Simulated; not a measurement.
# Layer-resolved density of states of S/Au(100)

The density of states of S/Au(100), projected onto the atoms of each layer (LDA, 5 × 5 k-points in the plane). Symbols along the top name the layers, the dashed line is the Fermi level. The brightest or darkest 1 % of values share one colour.

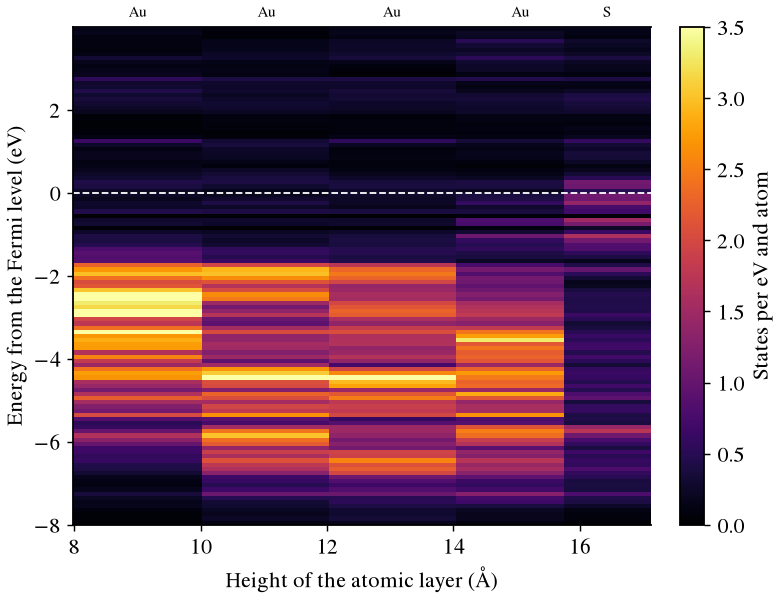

Within 1 eV of the Fermi level the S layer at 16.4 Å has the most states, 0.67 per eV and atom, and the Au layer at 13.0 Å the fewest, 0.21. There is one S atom to 16.6 Å² of surface. S sits on the upper face alone, in hollows; whether it would rather sit elsewhere isn't told here. The lower face is bare. Spin–orbit coupling is left out.

Values given without a source come from calculations.

Run time: 2.6 min on 4 threads of Arm Neoverse V1, shared host (relaxation of atoms and DOS, LDA, Au8S, 18 atoms, k-mesh 5×5×1, cutoff 420 eV).
